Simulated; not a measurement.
**H$_{8}$O$_{2}$Si$_{3}$: density, localisation and related maps**

Input file:

```
crystal:
  periodic: [false, false, false]
  atoms:
    - { symbol: Si, position_ang: [0.0, 0.0, 0.0] }
    - { symbol: H, position_ang: [0.0, 0.0, 1.46] }
    - { symbol: Si, position_ang: [2.0935, 0.0, -0.7393] }
    - { symbol: H, position_ang: [2.5508, -1.3762, -0.9079] }
    - { symbol: H, position_ang: [2.1573, 0.6939, -2.0222] }
    - { symbol: H, position_ang: [2.951, 0.6823, 0.2255] }
    - { symbol: O, position_ang: [-0.7913, 1.3709, -0.5594] }
    - { symbol: Si, position_ang: [-2.4002, 1.4263, -1.0396] }
    - { symbol: H, position_ang: [-3.2124, 0.6421, -0.1138] }
    - { symbol: H, position_ang: [-2.862, 2.8114, -1.0378] }
    - { symbol: H, position_ang: [-2.5267, 0.8736, -2.385] }
    - { symbol: O, position_ang: [-0.7913, -1.3709, -0.5594] }
    - { symbol: H, position_ang: [-1.2459, -1.8365, 0.2129] }
basis:
  gaussian: { orbitals: def2-SVP }
hamiltonian:
  xc: b3lyp
relax:
  f_tol: 0.02
  max_steps: 40
output:
  orbitals: {}
```

Command:

```sh
dft run input.yaml --threads 2 --pin off --max-ram 3072MiB --backend cpu --events-out ev --progress --plain --runs-dir out
```

The fields are those of the relaxed geometry.

The calculation used RKS B3LYP/def2-SVP.

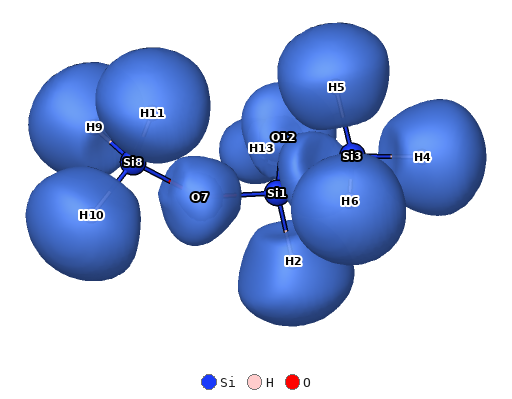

Figure 1. Isosurface of the ELF at 0.75 (blue), seen from one side. Only the valence region is drawn (cores and ρ < 0.01 e/Å³ removed).

Q: Describe the localisation domains.

A: The surface consists of one region between bonded Si–Si atoms (shared pairs), seven regions around hydrogen nuclei, one region wrapped around O (its lone pairs, merged into a ring or cap) and one joined region spread over several atoms (H, O), in which their bonds and any lone pairs are merged.


Si–O (1.66 Å): the ELF peaks at about 0.85 between the atoms, as expected for a polar covalent bond. Si–Si (2.35 Å): the ELF peaks at about 1 between the atoms: localised, covalent bonding.

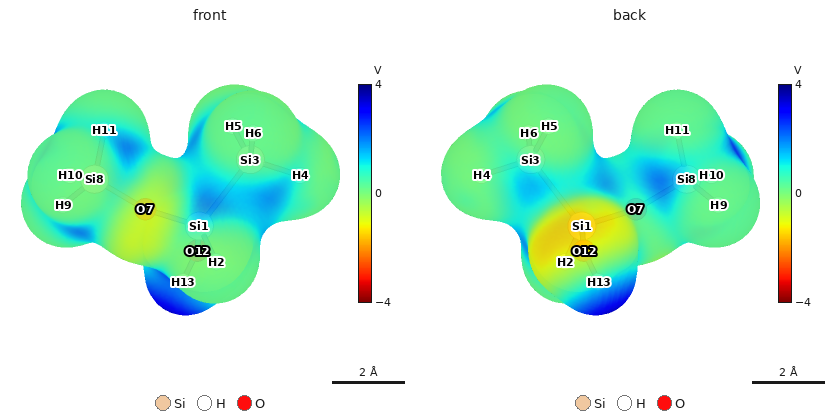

Figure 2. The electrostatic potential painted on the density surface at 0.004 e/bohr³, seen from the front and from behind; the colour scale runs from red (negative) to blue (positive).

Q: Where is the surface potential most negative and most positive?

A: The most negative region (about −1.5 V) lies over O12, the most positive (about +3.2 V) over H13. O12 is a likely acceptor of a hydrogen bond.

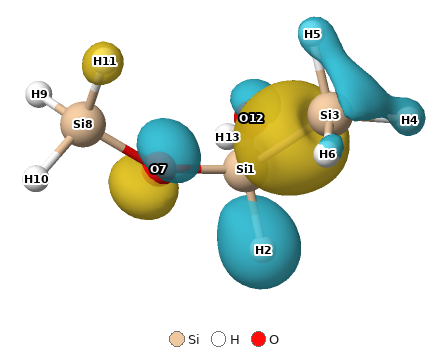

Figure 3. The HOMO at ±0.15 Å⁻³ᐟ² (yellow and cyan are the two phases), seen from one side.

Q: What is the character of this orbital?

A: Its weight (Hirshfeld) is mainly on Si3 (about 25 %), Si1 (about 25 %), O7 (about 15 %) and H2 (about 10 %). Its energy is −7.58 eV.

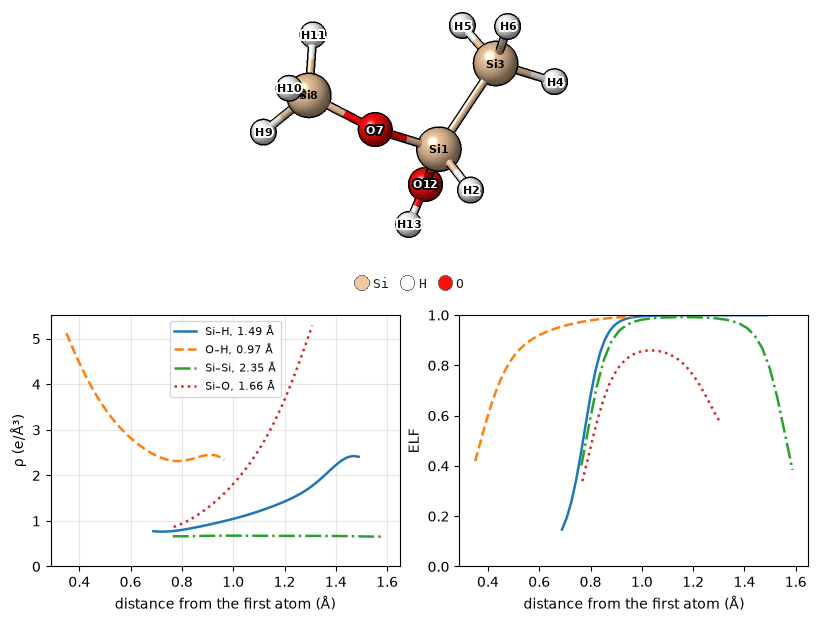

Figure 4. Electron density and electron localisation function along straight lines between neighbouring atoms. The curves leave out the atomic cores. The structure is drawn too.

Q: What can be read from the curves?

A: Si–H (1.49 Å): ρ at the midpoint is about 0.77 e/Å³; the ELF climbs to about 1 towards the hydrogen, as it does in any bond to H.
O–H (0.97 Å): ρ is about 3.6 e/Å³ halfway; the ELF climbs to about 1 towards the hydrogen; an ordinary covalent bond to hydrogen.
Si–Si (2.35 Å): the density is about 0.67 e/Å³ at the midpoint; the ELF peaks at about 1 between the atoms; a shared electron pair.
Si–O (1.66 Å): ρ at the midpoint is about 1 e/Å³; the ELF peaks at about 0.85 between the atoms; a polar covalent bond.

Timing: the B3LYP/def2-SVP relaxation behind this (13 atoms in its input) took 63 s of wall time on 2 threads of Intel Xeon 6975P-C (Granite Rapids), with a peak memory of 0.31 GiB. The host was shared, and the program was a development build.
